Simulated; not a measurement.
```xyz
8
charge 0, multiplicity 1
C     0.1238    1.4500   -0.0700
C     0.8916    0.3836   -0.2870
C    -1.0748   -2.0941    0.3805
Si    0.3042   -1.3526   -0.0644
H     0.5131    2.4542   -0.2144
H    -0.9065    1.3635    0.2547
H     1.9190    0.5192   -0.6118
H    -1.6409   -2.9889    0.5772
```

What structure does this define?

Formula C₃H₄Si. This geometry has Cs symmetry. All atoms lie on one plane. Coordination: 2 C trigonal planar; 1 C bent; 1 Si bent.

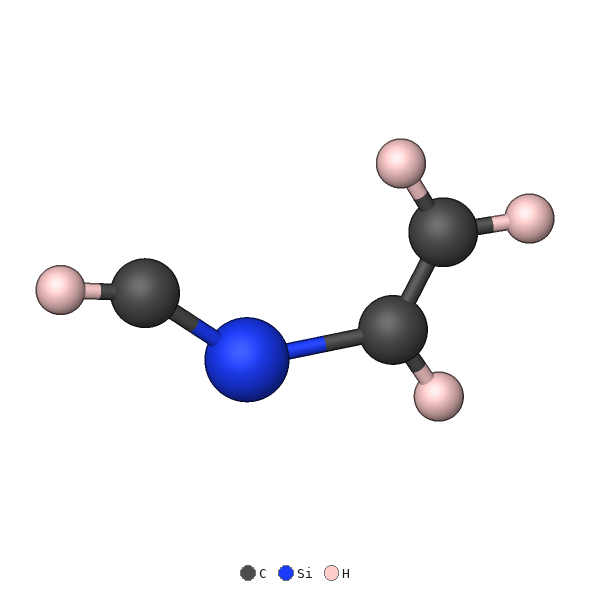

(Drawn from a calculation with the program.)

The PBE-D4/def2-TZVPP run behind this (8 atoms in its input) needed 1.6 s on 2 threads of AMD EPYC 7B13. The host was shared, and the program was a development build.
